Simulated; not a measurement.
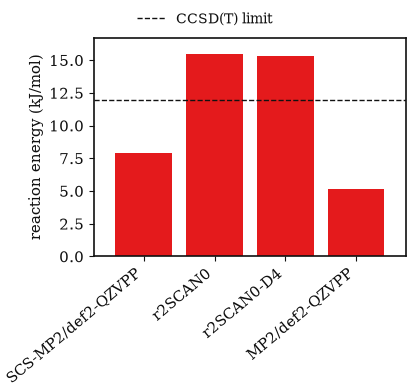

Electronic reaction energy of CH₅FSiZn (FC[SiH2][ZnH]) + C₂H₇FSi (CC(F)[SiH3]) → C₂H₇FSi (C[SiH2]CF) + CH₅FSiZn (F[CH]([SiH3])[ZnH]) (SMILES in brackets) at several levels (functionals in def2-TZVPP unless a basis is named), isolated molecules at PBE0-D4 triple-zeta geometries, minima by their frequencies, no zero-point or thermal terms. The line is frozen-core CCSD(T) at the basis limit (MP2 extrapolated from triple and quadruple zeta, plus CCSD(T) less MP2 in a smaller set). Choice of cores on heavy atoms: Zn/Cu 3s3p. No dispersion term is added to r2SCAN0. The distance of SCS-MP2/def2-QZVPP and MP2/def2-QZVPP to the limit includes basis error.

What range do the values span, the line included?

From 5.2 kJ/mol (MP2/def2-QZVPP) to 15.5 kJ/mol (r2SCAN0).

Give the values.

```tsv
level	kJ/mol	less CCSD(T) limit
SCS-MP2/def2-QZVPP	7.9	−4.1
r2SCAN0	15.5	3.5
r2SCAN0-D4	15.3	3.4
MP2/def2-QZVPP	5.2	−6.8
CCSD(T) limit	12.0	0.0
```

Caveats: no scalar relativity up to krypton; one conformer of each flexible molecule.
